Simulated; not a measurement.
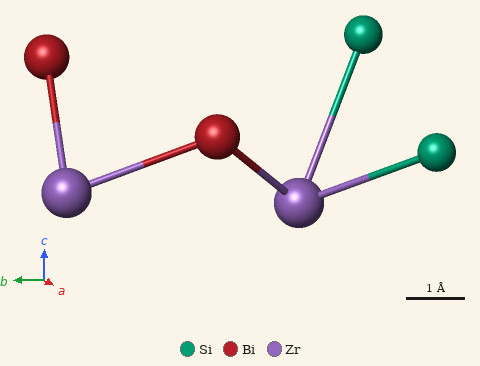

Starting frame of a dynamics run of a slab of composition ZrSiBi (6 atoms in the cell). The picture is a ball-and-stick view of the simulation cell, with the vacuum cut short, seen slightly off an axis. Bonds to atoms that aren't drawn are left out.

The calculation used an electronic-structure code, DFT, PAW plane waves, PBE.

The input:
```yaml
crystal:
  lattice:
    - [3.860753, 0.0, 0.0]
    - [-0.318631, -9.51275, 0.0]
    - [0.0, 0.0, 13.3935]
  atoms:
    - { symbol: Si, position: [0.973488, 0.055066, 0.099481] }
    - { symbol: Si, position: [0.443454, 0.147545, 0.238558] }
    - { symbol: Bi, position: [0.937495, 0.461168, 0.124426] }
    - { symbol: Bi, position: [0.502217, 0.743205, 0.219185] }
    - { symbol: Zr, position: [0.916239, 0.740689, 0.054028] }
    - { symbol: Zr, position: [0.579328, 0.278908, 0.023493] }
kpoints:
  mp_grid: { grid: [4, 2, 1] }
magnetization:
  spin_polarized: false
scf:
  occupations: { method: cold, width: 0.15 }
hamiltonian:
  pseudopotentials: { kind: paw }
  xc: pbe
basis:
  ecutwfc: 420
md:
  timestep: 1.0
  n_steps: 20
  ensemble: nvt_langevin
  temperature: 1200.0
  initial_velocities: maxwell_boltzmann
  seed: 891361
```

Launched with:
```bash
dft run input.yaml --threads 2 --pin off --max-ram 2560MiB --backend cpu --events-out ev --progress --plain --runs-dir out
```

Q: Predict how the run goes.

A: The mean temperature in the second half is 1863 K (standard deviation 208 K). That is above the set 1200 K, because the structure releases potential energy faster than the thermostat removes it. The potential energy is still drifting at the end, so the run hasn't reached equilibrium. The potential energy in the second half lies on average 109 meV per atom below the first frame. Root-mean-square distances from the starting positions over the second half, with the common drift of all atoms taken out: Si 0.13 Å, Zr 0.12 Å, Bi 0.07 Å. The run lasts only 20 fs, too short to tell vibration from diffusion.

Along the run:

```csv
time (fs),potential energy (meV/atom),T (K)
0.0,0.0,1000
2.0,-10.2,968
4.0,-22.6,1133
6.0,-35.6,1205
8.0,-50.4,1480
10.0,-65.9,1475
12.0,-81.6,1639
14.0,-98.9,1882
16.0,-117.3,1975
18.0,-136.6,2050
20.0,-154.4,2086
```

The paths of the atoms, magnified 3 times:

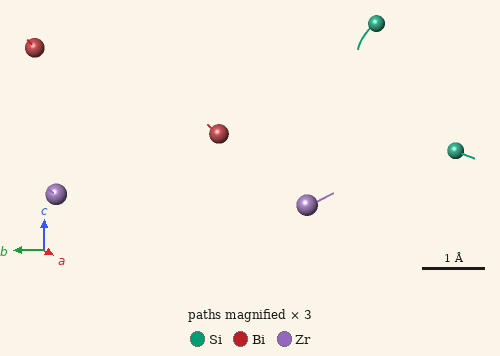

Limits of the set-up: the k-point mesh is coarse for a cell with partly filled bands.

The run took roughly 2.1 core-minutes on a shared host.
